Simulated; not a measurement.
## SiN3H10F: molecular dynamics (part 5 of 5)

SiN3H10F; RKS PBE0/6-31G. It belongs to a series of runs on one base structure; here: dynamics from the highest image of the converged band.

Geometry of the input (Å):
```
Si -1.0132  -1.0556  -0.1610
N  -0.4074  -0.5090  1.4461
H  -0.6353  -2.4826  -0.4162
H  -2.5147  -0.9719  0.0420
N  -0.7723  0.0240  -1.5373
H  1.5402  0.2678  -0.1796
F  1.4914  -0.8278  -0.4598
H  0.5008  1.0889  0.9329
N  1.2145  1.4549  0.2664
H  -1.0841  -0.3980  2.1893
H  0.4658  -0.9224  1.7510
H  -1.5553  0.4257  -2.0270
H  0.0902  -0.0523  -2.0541
H  1.9362  2.0194  0.6995
H  0.7432  1.9386  -0.4922
```

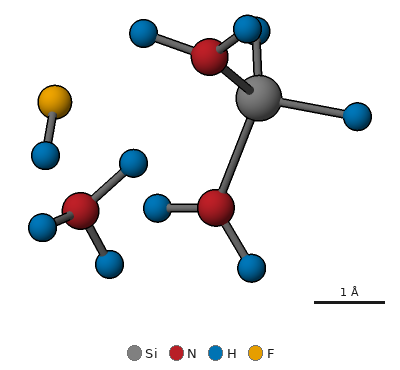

*The geometry at step 116 of the log (ball-and-stick view, seen at a tilt).*

## Trajectory as extended XYZ, continued
```
15
Properties=species:S:1:pos:R:3:forces:R:3 step=114 time_fs=57.0 energy=-15214.40537 temperature=134.6
Si   -1.1896   -1.0440   -0.1373   -0.1857   1.4071  -0.3208
N    -0.3824   -0.6155    1.4041    1.6576  -0.3415  -1.5268
H    -1.0823   -2.4604   -0.5154    0.2689  -0.5532  -0.0446
H    -2.6147   -0.6976    0.1660   -0.2452  -0.0447  -0.0304
N    -0.7668   -0.0245   -1.5556    0.0035  -0.1967   0.1005
H     1.7814    0.2738   -0.2589   -0.4752   0.1513   0.4560
F     1.7153   -0.7689   -0.4073    0.2988  -0.4962  -0.2270
H     0.5380    1.0069    0.8855    0.6134   0.5711  -0.6598
N     1.2299    1.4978    0.2423   -2.0134  -2.0466  -0.8750
H    -0.8517   -0.5631    2.2699   -0.5550  -0.0009   0.9260
H     0.6133   -0.8891    1.4149   -0.7598   0.0514   0.2819
H    -1.3825    0.6431   -2.0068   -0.0061  -0.3273   0.3319
H     0.0524   -0.2669   -2.1023   -0.1127   0.0508   0.2492
H     1.7817    2.1572    0.6872    1.2870   1.7237   0.9326
H     0.7066    1.8340   -0.5719    0.2240   0.0516   0.4063
15
Properties=species:S:1:pos:R:3:forces:R:3 step=116 time_fs=58.0 energy=-15214.41505 temperature=140.0
Si   -1.1927   -1.0424   -0.1371   -0.1909   1.3556  -0.3042
N    -0.3814   -0.6172    1.4041    0.3768  -0.1454  -0.5028
H    -1.0751   -2.4557   -0.5247    0.2711  -0.5590  -0.0306
H    -2.6198   -0.7100    0.1585   -0.2753  -0.0207  -0.0054
N    -0.7673   -0.0255   -1.5540    0.2523  -0.3550   0.0597
H     1.7875    0.2602   -0.2780   -0.4305   0.3373   0.5268
F     1.7195   -0.7683   -0.4068    0.2959  -0.7145  -0.2898
H     0.5542    1.0070    0.8778    0.3594   0.3846  -0.4426
N     1.2294    1.4993    0.2398   -1.1932  -2.1987  -0.1337
H    -0.8579   -0.5686    2.2941    0.0342  -0.0681  -0.1855
H     0.5963   -0.8949    1.4085   -0.0690  -0.1006   0.3520
H    -1.3733    0.6423   -2.0087   -0.1334  -0.1871   0.2657
H     0.0515   -0.2783   -2.1024   -0.2253   0.0973   0.3229
H     1.7678    2.1645    0.6899    1.3624   1.7361   0.9840
H     0.7186    1.8332   -0.5487   -0.4344   0.4382  -0.6167
```

## Summary

- outcome: finished
- mean temperature over the second half: 156 K
- trajectory: 116 steps, 58 fs
- ensemble: nve
- temperature in the input: 300.0 K
- time step: 0.5 fs
- potential energy (last step): −15214.4151 eV
- mean-field energy (last step): −15214.4151 eV
- largest force (length of the vector) (last step): 2.505 eV/Å
- hardware: 1 thread of Arm Neoverse V2, 24 GiB of memory available, shared host
- wall time: 7.3 min
- peak memory: 0.27 GiB

## Remarks

So short a trajectory is not equilibrated.
